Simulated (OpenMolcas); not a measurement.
**Multiconfigurational calculation for Cu²⁺ complex**

- system: Cu²⁺ with 6 ligands (S; octahedron, 2.6 Å), neutralised by 6 outer point charges of +1.7 e, whose field is part of the energies.
- method: state-averaged SS-CASPT2, IPEA shift 0.25, imaginary shift 0.1 hartree, active space 9 electrons in the shell 3d, basis ANO-RCC-VTZP on the metal and ANO-RCC-VDZP on the ligands, DKH2 scalar Hamiltonian, spin-orbit coupling by RASSI with atomic mean-field integrals (OpenMolcas)

### Summary

- outcome: converged
- energy of the lowest spin-free term: −4051.17234 hartree
- energy of the lowest spin-orbit level: −4051.17382 hartree
- CASPT2 correlation energy: −1.3004 hartree
- largest spread among components of a term: 1.2 cm⁻¹
- lowest reference weight: 0.645
- hardware: 1 thread of Arm Neoverse V1, 24 GiB of memory available, shared host
- wall time: 20 s
- peak memory: 0.2 GiB

### Notes

Limits: orbital doublet at a regular site, Jahn-Teller distortion not allowed for; covalent bonds, ligand orbitals missing from the active space; bare point charges leave oxide and sulfide ligands too diffuse, field too small; with a single d shell and no ligand orbitals active, the ligand field and the g values of a late 3d ion can be well off; distances are set from ionic radii, not optimised.

### Input
```
&GATEWAY
Coord
7

Cu 0.0 0.0 0.0
S 2.600000 0.000000 0.000000
S 0.000000 2.600000 0.000000
S -2.600000 0.000000 0.000000
S 0.000000 -2.600000 0.000000
S 0.000000 0.000000 2.600000
S 0.000000 0.000000 -2.600000
Basis=Cu.ANO-RCC-VTZP,S.ANO-RCC-VDZP
Group=XYZ
NoMove
AngMom=0.0 0.0 0.0
AMFI
RICD
XField
3 Angstrom 0
5.400000 0.000000 0.000000 1.666667
0.000000 5.400000 0.000000 1.666667
0.000000 0.000000 5.400000 1.666667
&SEWARD
&RASSCF
FileOrb=start.orb
Symmetry=1
Spin=2
nActEl=9 0 0
Inactive=30 33
Ras2=5 0
CIRoot=5 5 1
SDav=5
CIMx=300
Iter=150 100
PrWF=0.3
OrbListing=Nothing
MaxOrb=0
LevShft=1.0
>>> COPY $Project.JobIph JOB001
&RASSI
NrOfJobIphs=1 5
1 2 3 4 5
IphNames
JOB001
EJob
SpinOrbit
DIPRint=1.0
SOCoupling=1000.0
Subsets=2
Property=9
'ANGMOM' 1 'ANGMOM' 2 'ANGMOM' 3 'MLTPL  1' 1 'MLTPL  1' 2 'MLTPL  1' 3
'AMFI' 1 'AMFI' 2 'AMFI' 3
SOProperty=3
'ANGMOM' 1 'ANGMOM' 2 'ANGMOM' 3
>>> COPY JOB001 $Project.JobIph
&CASPT2
Multistate=5 1 2 3 4 5
NoMult
Frozen=18 21
IPEA=0.25
Imaginary=0.1
MaxIter=60
WThr=0.0 0.3 0.05
PrWF=0.5
NoMix
```

The file start.orb holds starting orbitals from an earlier step. A driver script formed the levels outside the program, from RASSI's spin-orbit matrix and the CASPT2 energies (for multi-state variants, the effective Hamiltonian), averaged over the components of each term or state. The log and the time are those of the CASPT2 step.

Launched with:
```bash
OMP_NUM_THREADS=1 MOLCAS_MEM=2457 MOLCAS_PROJECT=a pymolcas a.inp > a.log  # once for each step of the input, in one work folder
```

### Output (extracts)
```
--- CASPT2 ---
Orbital specifications:
      -----------------------

      Symmetry species                           1   2
                                                ag  au
      Frozen orbitals                           18  21
      Inactive orbitals                         12  12
      Active orbitals                            5   0
      Secondary orbitals                        49  50
      Deleted orbitals                           0   0
      Number of basis functions                 84  83
Type of calculation                        SS-CASPT2
      Fock operator                              state-specific
      IPEA shift                                 0.25
      Real shift                                 0.00
      Imaginary shift                            0.10
      The input orbitals will be transformed to quasi-canonical
Reference energy:       -4049.8719289583
      E2 (Non-variational):      -1.2973607963
      Shift correction:          -0.0030538245
      E2 (Variational):          -1.3004146208
      Total energy:           -4051.1723435791
      Residual norm:              0.0000001125
      Reference weight:           0.64466
      Contributions to the CASPT2 correlation energy
      Active & Virtual Only:         -0.3544791674
      One Inactive Excited:          -0.0470484276
      Two Inactive Excited:          -0.8958332012
Reference energy:       -4049.8719289583
      E2 (Non-variational):      -1.2973555867
      Shift correction:          -0.0030537663
      E2 (Variational):          -1.3004093530
      Total energy:           -4051.1723383112
      Residual norm:              0.0000001189
      Reference weight:           0.64466
      Contributions to the CASPT2 correlation energy
      Active & Virtual Only:         -0.3544739533
      One Inactive Excited:          -0.0470484645
      Two Inactive Excited:          -0.8958331688
::    CASPT2 Root  1     Total energy:  -4051.17234358
::    CASPT2 Root  2     Total energy:  -4051.17233831
::    CASPT2 Root  3     Total energy:  -4051.16183614
::    CASPT2 Root  4     Total energy:  -4051.16183535
::    CASPT2 Root  5     Total energy:  -4051.16183640
```

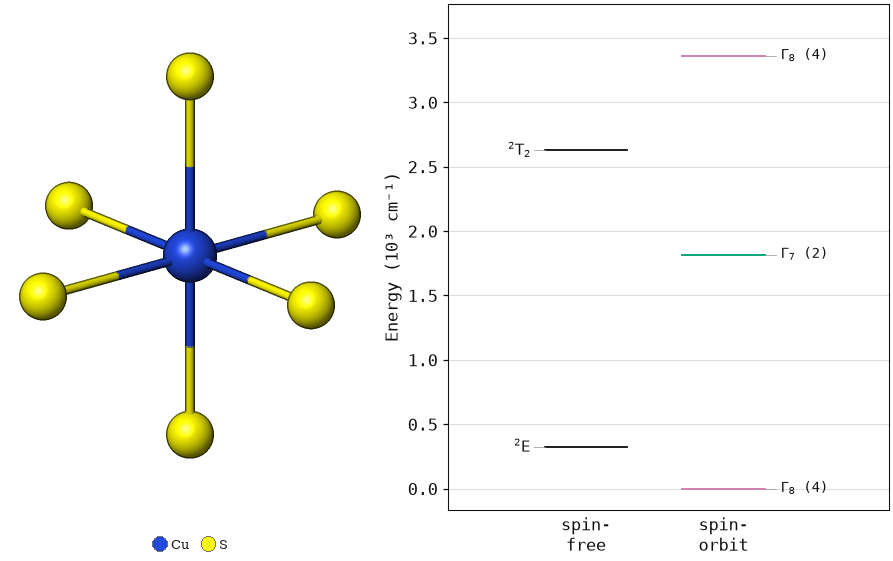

**Figure 1.** Cu²⁺ (3d⁹) with 6 ligands, S²⁻, at 2.6 Å (arrangement: octahedron, Oh), neutralised by outer point charges of +1.7 e, and its levels. Labels give the representation in O, Td, D4 or D3 as the site allows (double group for half-integer spin) where it could be assigned and, in brackets, the degeneracy; spin-free states, where drawn, share the zero of the spin-orbit levels. The ground level is Γ₈, 4-fold degenerate, 100 % from states of spin multiplicity 2. The next level lies at 1,820 cm⁻¹ (Γ₇). The lowest spin-free state is ²E, from the free-ion D term; of the same spin there follows at 2,310 cm⁻¹ (²T₂) above it. A ligand-field fit to the spin-free states gives |10Dq| = 2,310 cm⁻¹.
